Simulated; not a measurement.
# The F-CC-F chair bilayer (AA) between two gates, part 2 of 3

How do the bands of the F-CC-F chair bilayer (AA) follow a displacement field between two gates?

Plane-wave DFT, PBE-D3(BJ), built-in PAW.

So far, gap on the k-mesh (eV): step 2 (relaxation) 3.09.

## (3) Gated layer, displacement field 0

The slab is cut off from its images along the normal. Two sheets of opposite charge stand for the gates, so the stack stays neutral in a displacement field; barriers ahead of the sheets keep electrons from leaking to them. The uncharged case sets the zero.

The cell differs from the one that the last finished run ended in (c 41.867 → 48.174 Å).

input.yaml reads:

```yaml
crystal:
  lattice:
    - [2.5978512806, 0.0, 0.0]
    - [-1.2989256403, 2.2498052042, 0.0]
    - [0.0, 0.0, 48.1736483173]
  atoms:
    - { symbol: F, position: [0.6666666667, 0.3333333333, 0.4047856179] }
    - { symbol: C, position: [0.6666666667, 0.3333333333, 0.4332542993] }
    - { symbol: C, position: [0.3333333333, 0.6666666667, 0.443470642] }
    - { symbol: F, position: [0.3333333333, 0.6666666667, 0.4719329847] }
    - { symbol: F, position: [0.6666666667, 0.3333333333, 0.5280670153] }
    - { symbol: C, position: [0.6666666667, 0.3333333333, 0.556529358] }
    - { symbol: C, position: [0.3333333333, 0.6666666667, 0.5667457007] }
    - { symbol: F, position: [0.3333333333, 0.6666666667, 0.5952143821] }
  periodic: [true, true, false]
  symmetry: { detect: true }
kpoints:
  mp_grid: { grid: [36, 36, 1] }
  band_path:
    path: [[0, 0, 0], [0.5, 0, 0], [0.33333333, 0.33333333, 0], [0, 0, 0]]
    npoints: 16
hamiltonian:
  xc: pbe
  dispersion: d3bj
scf:
  occupations: { method: fermi_dirac, width: 0.02585 }
  convergence: { dr2_threshold: 1.0e-10 }
output:
  forces: true
  eigenvalues: true
  dos: { projected: true, e_range: [-3, 3], de: 0.01 }
  write_potential: true
  write_density: true
  volumetric_format: npy
  elf: true
external_charges:
  - { charge: 0, barrier: 10, axis: 3, height: 31.674, sigma: 0.25 }
  - { charge: 0, barrier: 10, axis: 3, height: 16.5, sigma: 0.25 }
```

Command:

```console
dft run input.yaml --threads 4 --pin off --max-ram 6144MiB --backend cpu --events-out ev --progress --plain --runs-dir out
```

Numbers of over 12 decimals in the logs are rounded to 6 here.

Log:

```text
[...]
Crystal: 8 atoms, lattice volume = 281.559 Å³
Basis set: ecut = 420 eV, 5651 PW (Γ), exchange–correlation on 36×36×648 points (8 copies of the dense FFT grid, shifted against one another)
Bands: 30, of which v1, the nominal top of the filled ones, is band 22 counted from 1 (21 counted from 0)
Symmetry: 6 space group operations
k-points: 127 of 1296 (time reversal used)
[...]
SCF iter   1: F=—  HF=-4233.270436 eV  |F-HF|=—  |Δ(HF+E_count)|=         —  Δρ=4.53e-3  dr2=2.33e-2  ethr=1.77e-3  ⟨swp⟩=13.4  Hψ=32645  notcnv=0  defer=63
[...]
SCF iter  10: F=-4233.268353 eV  HF=-4233.268353 eV  |F-HF|=5.09e-10  |Δ(HF+E_count)|=   1.22e-9  Δρ=1.20e-7  dr2=1.58e-11  ethr=1.00e-12  ⟨swp⟩=21.2  Hψ=38948  notcnv=0
SCF 1 converged in 10 iterations: F = -4233.268353 eV  dr2 = 1.58e-11
[...]
NSCF: frozen V_eff on 49 k-points
[...]
SCF converged after 10 iterations
Free energy (F): -4233.268353 eV
[...]
Internal energy: -4233.268353 eV  (E = F + TS)
E sigma→0 (E₀):  -4233.268353 eV
Fermi energy:    -6.121751 eV
[...]
--- Forces (eV/Å), atoms and charges each counted from 1 ---
  atom   1  F      0.00000000     0.00000000     0.00059991
  atom   2  C      0.00000000    -0.00000000    -0.00007994
  atom   3  C      0.00000000     0.00000000     0.00009075
  atom   4  F      0.00000000    -0.00000000    -0.00004136
  atom   5  F      0.00000000     0.00000000     0.00004116
  atom   6  C      0.00000000    -0.00000000    -0.00009153
  atom   7  C      0.00000000     0.00000000     0.00007889
  atom   8  F      0.00000000    -0.00000000    -0.00059829
  external charge   1     0.00000000     0.00000000     0.00058428
  external charge   2     0.00000000     0.00000000    -0.00058513
  max |Σ_I F_I| component, the external charges' with the atoms': 1.28e-6 eV/Å
--- Band table (eV; the first three rows and the last of 127) ---
  k-point 0: bands = [... 18 lower, -7.6965, -7.6965, -7.6906, -7.6906, -4.5981, -4.3262, -0.2911, -0.2911, ... 4 higher]
  k-point 1: bands = [... 18 lower, -7.7543, -7.7481, -7.7167, -7.7105, -4.5507, -4.2782, -0.2811, -0.2784, ... 4 higher]
  k-point 2: bands = [... 18 lower, -7.9171, -7.9101, -7.7745, -7.7675, -4.4195, -4.1458, -0.2577, -0.2513, ... 4 higher]
  k-point 126: bands = [... 18 lower, -11.3266, -11.3266, -10.7310, -10.6616, 1.2315, 1.2315, 1.2886, 1.2886, ... 4 higher]
```

Run time: 47 s. Hardware: 4 threads of Arm Neoverse V1, shared host; peak memory 1.1 GiB.

This step gave:

| Property | Result |
| --- | --- |
| gap on the k-mesh | 3.093 eV |
| gap along the path | 3.093 eV |
| smallest direct gap along the path | 3.093 eV |
| gap, the smaller of path and mesh | 3.093 eV |
| potential beyond the upper barrier and gate, less the barrier, from the Fermi level | 6.122 eV |

Running mean over a fixed 2.5 Å (it still follows the layers) of the planar mean; beyond a gate it holds the 10 eV model barrier. Table of electron's electrostatic potential energy less the Fermi level by z:

```tsv
z (Å)	electron's electrostatic potential energy less the Fermi level (eV)
5.0	16.1
7.5	16.1
10.0	16.1
12.5	16.1
15.0	16.0
17.5	7.14
20.0	-7.36
22.5	-4.62
25.0	0.514
27.5	-10.8
30.0	4.28
32.5	14.4
35.0	16.1
37.5	16.1
40.0	16.1
42.5	16.1
```

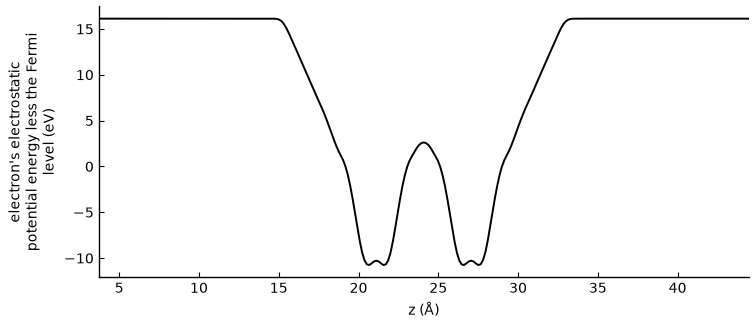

Electron's electrostatic potential energy less the Fermi level, plotted against z.

The density of states by energy, zero at the Fermi level of the run, which the smearing sets inside the gap; read off at these points:

```tsv
energy (eV)	density of states (states/eV a cell)
-3.00	4.55
-2.50	1.57
-2.00	1.01
-1.63	0.858
-1.50	0
-1.00	0
-0.50	0
0.00	0
0.50	0
1.00	0
1.50	0
2.00	0.306
2.50	0.447
3.00	0.660
```

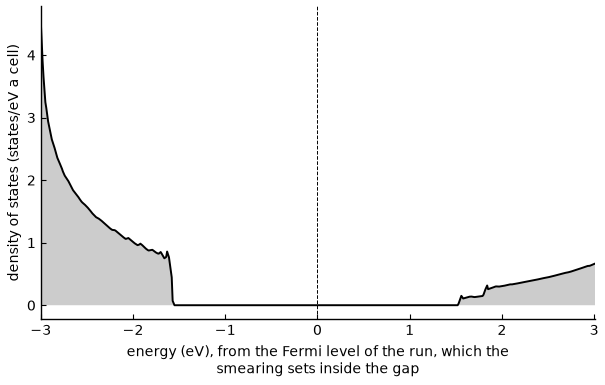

Density of states against energy.

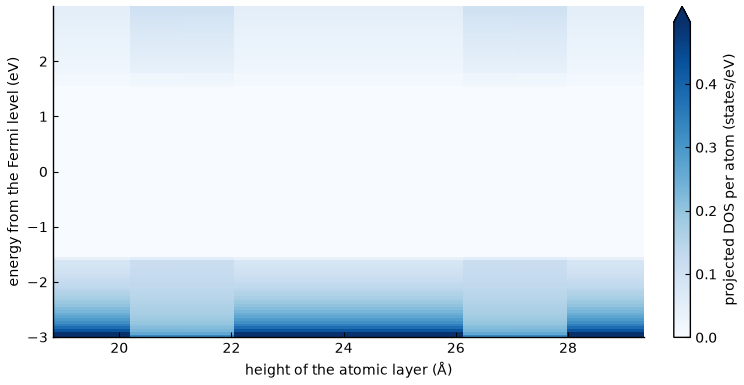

Projected DOS per atom over height of the atomic layer and energy from the Fermi level. Layers: F C C F F C C F from below.

Electronic bands along the path, in eV, zero at the Fermi level of the run, which the smearing sets inside the gap:

```tsv
point	band 19	band 20	band 21	band 22	band 23	band 24	band 25	band 26
Γ	-1.57	-1.57	-1.57	-1.57	1.52	1.80	5.83	5.83
M	-5.16	-5.13	-3.01	-2.99	3.87	3.90	7.19	7.20
K	-5.20	-5.20	-4.61	-4.54	7.35	7.35	7.41	7.41
Γ	-1.57	-1.57	-1.57	-1.57	1.52	1.80	5.83	5.83
```

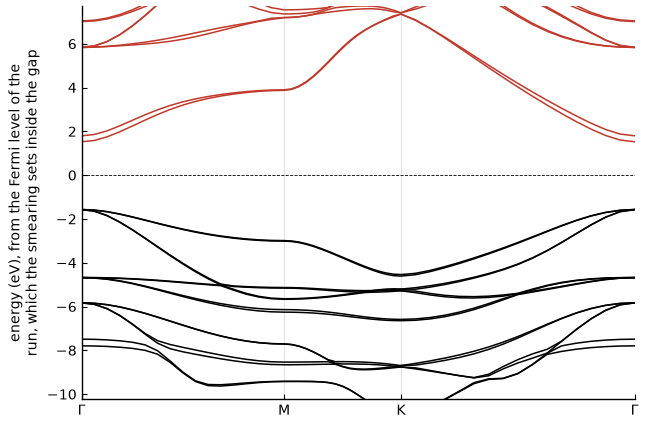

Electronic bands along the path; lines of filled and empty bands in two colours.

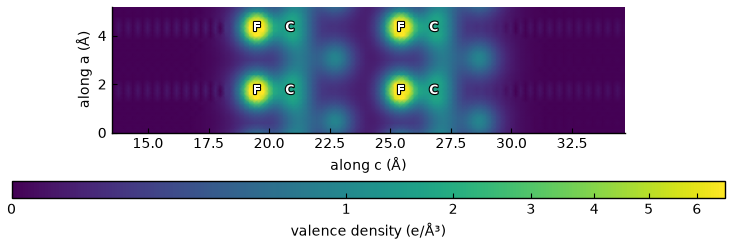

Valence density in the ca plane at fractional y = 0.333, with atoms of F and C within 0.2 Å of it. It is the smooth field of the valence electrons, not physical close to the nuclei. The colour scale is stretched toward low values. The far vacuum is left out of the map.

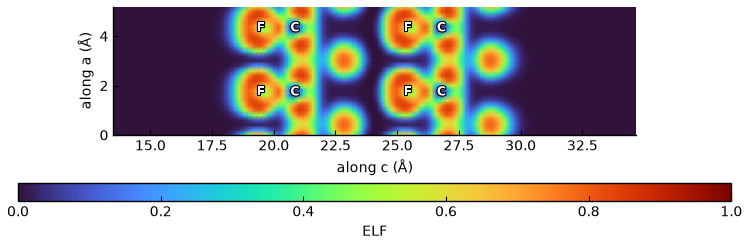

ELF in the ca plane at fractional y = 0.333, with atoms of F and C within 0.2 Å of it. It is the smooth field of the valence electrons, not physical close to the nuclei. The far vacuum is left out of the map.

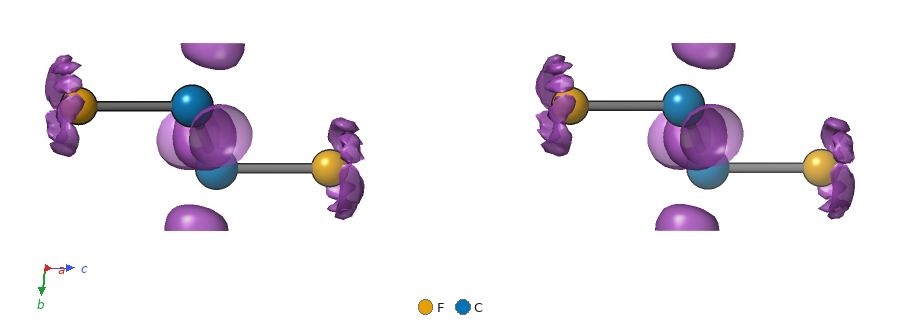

Surface of ELF = 0.85.

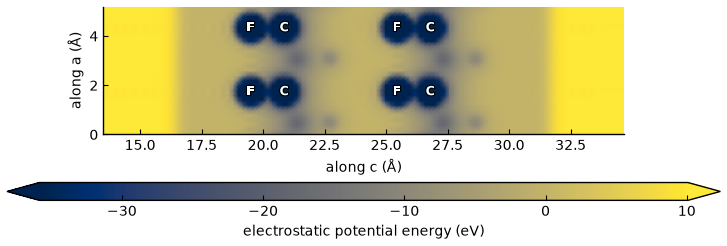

Electrostatic potential energy in the ca plane at fractional y = 0.333, with atoms of F and C within 0.2 Å of it. With pseudopotentials it is smooth inside the atoms' cores, unlike the true potential. The far vacuum is left out of the map.

The gap, the smaller of path and mesh, is 3.093 eV.

## (4) Gated layer, displacement field 0.543 V/nm

Edit input.yaml of step 3 so:

```diff
@@ -30,3 +30,2 @@
   eigenvalues: true
-  dos: { projected: true, e_range: [-3, 3], de: 0.01 }
   write_potential: true
@@ -34,5 +33,6 @@
   volumetric_format: npy
-  elf: true
 external_charges:
   - { charge: 0, barrier: 10, axis: 3, height: 31.674, sigma: 0.25 }
+  - { charge: -0.001753, axis: 3, height: 33.174, sigma: 0.5 }
   - { charge: 0, barrier: 10, axis: 3, height: 16.5, sigma: 0.25 }
+  - { charge: 0.001753, axis: 3, height: 15.0, sigma: 0.5 }
```

Log:

```text
[...]
Crystal: 8 atoms, lattice volume = 281.559 Å³
Basis set: ecut = 420 eV, 5651 PW (Γ), exchange–correlation on 36×36×648 points (8 copies of the dense FFT grid, shifted against one another)
Bands: 30, of which v1, the nominal top of the filled ones, is band 22 counted from 1 (21 counted from 0)
Symmetry: 6 space group operations
k-points: 127 of 1296 (time reversal used)
[...]
SCF iter   1: F=—  HF=-4234.721440 eV  |F-HF|=—  |Δ(HF+E_count)|=         —  Δρ=6.38e-2  dr2=5.19e0  ethr=3.10e-3  ⟨swp⟩=12.6  Hψ=30742  notcnv=0
[...]
SCF iter  12: F=-4233.267843 eV  HF=-4233.267843 eV  |F-HF|=1.04e-10  |Δ(HF+E_count)|=  4.96e-10  Δρ=1.63e-7  dr2=3.74e-11  ethr=1.00e-12  ⟨swp⟩=25.8  Hψ=39753  notcnv=0
SCF 1 converged in 12 iterations: F = -4233.267843 eV  dr2 = 3.74e-11
[...]
SCF converged after 12 iterations
Free energy (F): -4233.267843 eV
[...]
Internal energy: -4233.267843 eV  (E = F + TS)
E sigma→0 (E₀):  -4233.267843 eV
Fermi energy:    -6.104917 eV
[...]
--- Forces (eV/Å), atoms and charges each counted from 1 ---
  atom   1  F      0.00000000     0.00000000    -0.01716952
  atom   2  C      0.00000000    -0.00000000     0.01767310
  atom   3  C      0.00000000     0.00000000     0.01766686
  atom   4  F      0.00000000    -0.00000000    -0.01759153
  atom   5  F      0.00000000     0.00000000    -0.01764063
  atom   6  C      0.00000000    -0.00000000     0.01754088
  atom   7  C      0.00000000     0.00000000     0.01777822
  atom   8  F      0.00000000    -0.00000000    -0.01823410
  external charge   1     0.00000000     0.00000000     0.00057067
  external charge   2     0.00000000     0.00000000    -0.00004773
  external charge   3     0.00000000     0.00000000    -0.00059912
  external charge   4     0.00000000     0.00000000     0.00004742
  max |Σ_I F_I| component, the external charges' with the atoms': 5.49e-6 eV/Å
--- Band table (eV; the first three rows and the last of 127) ---
  k-point 0: bands = [... 18 lower, -7.7615, -7.7615, -7.6256, -7.6256, -4.6144, -4.3100, -0.3569, -0.3569, ... 4 higher]
  k-point 1: bands = [... 18 lower, -7.8191, -7.7815, -7.6833, -7.6456, -4.5670, -4.2621, -0.3477, -0.3038, ... 4 higher]
  k-point 2: bands = [... 18 lower, -7.9816, -7.8456, -7.8389, -7.7030, -4.4357, -4.1297, -0.3227, -0.1864, ... 4 higher]
  k-point 126: bands = [... 18 lower, -11.3015, -11.2717, -10.7724, -10.6200, 1.1793, 1.1936, 1.3255, 1.3417, ... 4 higher]
```

The job ended after 48 s (4 threads; peak memory 1.1 GiB; 3.2 min of CPU time).

This step gave:

* gap on the k-mesh: 3.011 eV
* gap along the path: 3.011 eV
* smallest direct gap along the path: 3.011 eV
* gap, the smaller of path and mesh: 3.011 eV
* potential beyond the upper barrier and gate, less the barrier, from the Fermi level: 6.411 eV

The electronic bands at the labelled points (eV, zero at the Fermi level of the run, which the smearing sets inside the gap):

```tsv
point	band 19	band 20	band 21	band 22	band 23	band 24	band 25	band 26
Γ	-1.66	-1.66	-1.52	-1.52	1.49	1.79	5.75	5.75
M	-5.23	-5.09	-3.09	-2.95	3.80	3.94	7.12	7.22
K	-5.20	-5.17	-4.67	-4.52	7.28	7.30	7.43	7.45
Γ	-1.66	-1.66	-1.52	-1.52	1.49	1.79	5.75	5.75
```

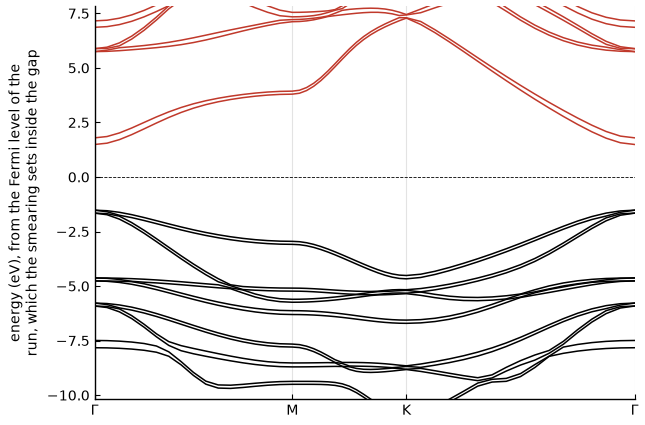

Electronic bands along the path; lines of filled and empty bands in two colours.

The gap, the smaller of path and mesh, is 3.011 eV.

## (5) Gated layer, displacement field 1.09 V/nm

Edit input.yaml of step 4 so:

```diff
@@ -35,4 +35,4 @@
   - { charge: 0, barrier: 10, axis: 3, height: 31.674, sigma: 0.25 }
-  - { charge: -0.001753, axis: 3, height: 33.174, sigma: 0.5 }
+  - { charge: -0.003507, axis: 3, height: 33.174, sigma: 0.5 }
   - { charge: 0, barrier: 10, axis: 3, height: 16.5, sigma: 0.25 }
-  - { charge: 0.001753, axis: 3, height: 15.0, sigma: 0.5 }
+  - { charge: 0.003507, axis: 3, height: 15.0, sigma: 0.5 }
```

Log:

```text
[...]
Crystal: 8 atoms, lattice volume = 281.559 Å³
Basis set: ecut = 420 eV, 5651 PW (Γ), exchange–correlation on 36×36×648 points (8 copies of the dense FFT grid, shifted against one another)
Bands: 30, of which v1, the nominal top of the filled ones, is band 22 counted from 1 (21 counted from 0)
Symmetry: 6 space group operations
k-points: 127 of 1296 (time reversal used)
[...]
--- Band table (eV; the first three rows and the last of 127) ---
  k-point 0: bands = [... 18 lower, -7.8293, -7.8293, -7.5578, -7.5578, -4.6554, -4.2695, -0.4249, -0.4249, ... 4 higher]
  k-point 1: bands = [... 18 lower, -7.8870, -7.8494, -7.6154, -7.5778, -4.6079, -4.2216, -0.4158, -0.3717, ... 4 higher]
  k-point 2: bands = [... 18 lower, -8.0494, -7.9068, -7.7778, -7.6352, -4.4765, -4.0893, -0.3910, -0.2154, ... 4 higher]
  k-point 126: bands = [... 18 lower, -11.2520, -11.1948, -10.8361, -10.5558, 1.1065, 1.1360, 1.3827, 1.4142, ... 4 higher]
[key lines of the parts left out:]
SCF converged after 12 iterations
Free energy (F): -4233.266311 eV
Fermi energy:    -6.091518 eV
```

Elapsed: 50 s, on 4 threads; peak memory 1.1 GiB.

The electronic bands at the labelled points (eV, zero at the Fermi level of the run, which the smearing sets inside the gap):

```tsv
point	band 19	band 20	band 21	band 22	band 23	band 24	band 25	band 26
Γ	-1.74	-1.74	-1.47	-1.47	1.44	1.82	5.67	5.67
M	-5.31	-5.04	-3.17	-2.90	3.72	3.99	7.04	7.19
K	-5.16	-5.10	-4.74	-4.46	7.20	7.23	7.47	7.51
Γ	-1.74	-1.74	-1.47	-1.47	1.44	1.82	5.67	5.67
```

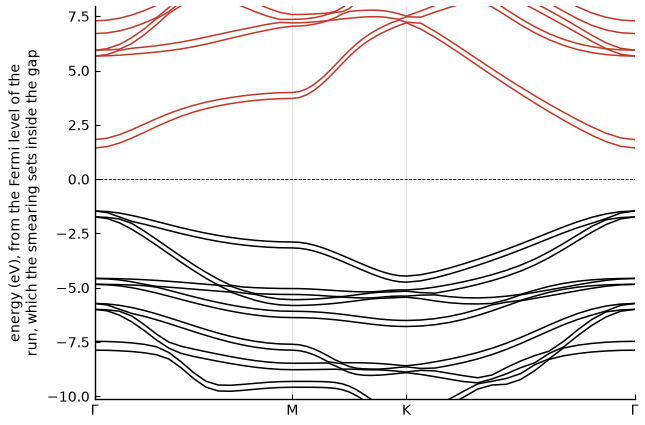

Electronic bands along the path; lines of filled and empty bands in two colours.

The gap, the smaller of path and mesh, is 2.902 eV.

## (6) Gated layer, displacement field 2.17 V/nm

Edit input.yaml of step 5 so:

```diff
@@ -30,2 +30,3 @@
   eigenvalues: true
+  dos: { projected: true, e_range: [-3, 3], de: 0.01 }
   write_potential: true
@@ -33,6 +34,7 @@
   volumetric_format: npy
+  elf: true
 external_charges:
   - { charge: 0, barrier: 10, axis: 3, height: 31.674, sigma: 0.25 }
-  - { charge: -0.003507, axis: 3, height: 33.174, sigma: 0.5 }
+  - { charge: -0.007014, axis: 3, height: 33.174, sigma: 0.5 }
   - { charge: 0, barrier: 10, axis: 3, height: 16.5, sigma: 0.25 }
-  - { charge: 0.003507, axis: 3, height: 15.0, sigma: 0.5 }
+  - { charge: 0.007014, axis: 3, height: 15.0, sigma: 0.5 }
```

Log:

```text
[...]
Crystal: 8 atoms, lattice volume = 281.559 Å³
Basis set: ecut = 420 eV, 5651 PW (Γ), exchange–correlation on 36×36×648 points (8 copies of the dense FFT grid, shifted against one another)
Bands: 30, of which v1, the nominal top of the filled ones, is band 22 counted from 1 (21 counted from 0)
Symmetry: 6 space group operations
k-points: 127 of 1296 (time reversal used)
[...]
--- Band table (eV; the first three rows and the last of 127) ---
  k-point 0: bands = [... 18 lower, -7.9651, -7.9651, -7.4220, -7.4220, -4.7690, -4.1577, -0.5610, -0.5610, ... 4 higher]
  k-point 1: bands = [... 18 lower, -8.0227, -7.9851, -7.4797, -7.4420, -4.7216, -4.1099, -0.5520, -0.5078, ... 4 higher]
  k-point 2: bands = [... 18 lower, -8.1851, -8.0425, -7.6420, -7.4994, -4.5901, -3.9777, -0.5279, -0.3515, ... 4 higher]
  k-point 126: bands = [... 18 lower, -11.1461, -11.0345, -10.9685, -10.4211, 0.9566, 1.0164, 1.5011, 1.5631, ... 4 higher]
[key lines of the parts left out:]
SCF converged after 13 iterations
Free energy (F): -4233.260187 eV
Fermi energy:    -6.080476 eV
```

Run time: 55 s. Hardware: 4 threads; peak memory 1.1 GiB; 3.6 min of CPU time.

The gap, the smaller of path and mesh, is 2.653 eV.

## (7) Gated layer, displacement field 4.34 V/nm

Edit input.yaml of step 6 so:

```diff
@@ -37,4 +37,4 @@
   - { charge: 0, barrier: 10, axis: 3, height: 31.674, sigma: 0.25 }
-  - { charge: -0.007014, axis: 3, height: 33.174, sigma: 0.5 }
+  - { charge: -0.014027, axis: 3, height: 33.174, sigma: 0.5 }
   - { charge: 0, barrier: 10, axis: 3, height: 16.5, sigma: 0.25 }
-  - { charge: 0.007014, axis: 3, height: 15.0, sigma: 0.5 }
+  - { charge: 0.014027, axis: 3, height: 15.0, sigma: 0.5 }
```

Log:

```text
[...]
Crystal: 8 atoms, lattice volume = 281.559 Å³
Basis set: ecut = 420 eV, 5651 PW (Γ), exchange–correlation on 36×36×648 points (8 copies of the dense FFT grid, shifted against one another)
Bands: 30, of which v1, the nominal top of the filled ones, is band 22 counted from 1 (21 counted from 0)
Symmetry: 6 space group operations
k-points: 127 of 1296 (time reversal used)
[...]
--- Band table (eV; the first three rows and the last of 127) ---
  k-point 0: bands = [... 18 lower, -8.2365, -8.2365, -7.1507, -7.1507, -5.0312, -3.9029, -0.8338, -0.8338, ... 4 higher]
  k-point 1: bands = [... 18 lower, -8.2941, -8.2565, -7.2083, -7.1707, -4.9837, -3.8552, -0.8256, -0.7806, ... 4 higher]
  k-point 2: bands = [... 18 lower, -8.4563, -8.3138, -7.3704, -7.2280, -4.8523, -3.7232, -0.8041, -0.6243, ... 4 higher]
  k-point 126: bands = [... 18 lower, -11.2342, -10.9307, -10.7108, -10.1465, 0.6536, 0.7743, 1.7386, 1.8619, ... 4 higher]
[key lines of the parts left out:]
SCF converged after 13 iterations
Free energy (F): -4233.235697 eV
Fermi energy:    -6.075863 eV
```

Wall time 53 s (4 threads); peak memory 1.1 GiB.

Running mean over a fixed 2.5 Å (it still follows the layers) of the planar mean; beyond a gate it holds the 10 eV model barrier. Table of electron's electrostatic potential energy less the Fermi level by z:

```tsv
z (Å)	electron's electrostatic potential energy less the Fermi level (eV)
5.0	13.6
7.5	13.6
10.0	13.6
12.5	13.6
15.0	13.7
17.5	5.73
20.0	-8.07
22.5	-5.06
25.0	0.718
27.5	-10.2
30.0	5.34
32.5	16.4
35.0	18.5
37.5	18.5
40.0	18.5
42.5	18.5
```

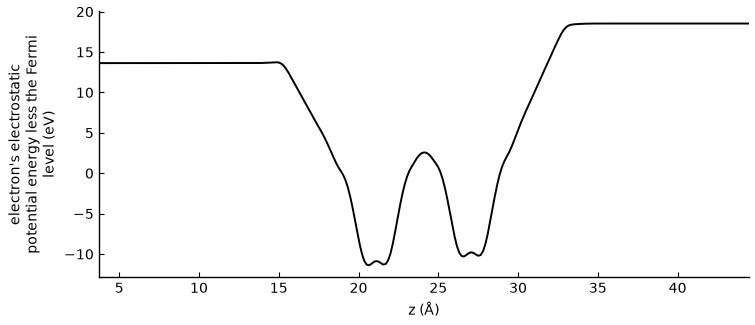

Electron's electrostatic potential energy less the Fermi level against z.

The gap, the smaller of path and mesh, is 2.119 eV.

(Part 2 of 3 ends here.)

[Logs are printed without paths, hosts, clocks, repeated set-up lines and the standing remarks that a program may print on its own settings, such as how far it seeks lower states.]

[Hosts, paths, dates, database ids (printed as entryN), source tags and the programs' standing remarks are cut or masked in the printed files.]

[Maps of the electrostatic potential energy from the program leave out the sawtooth potential of an applied field or a dipole correction, so their vacuum need not be flat; planar profiles and work functions include it.]
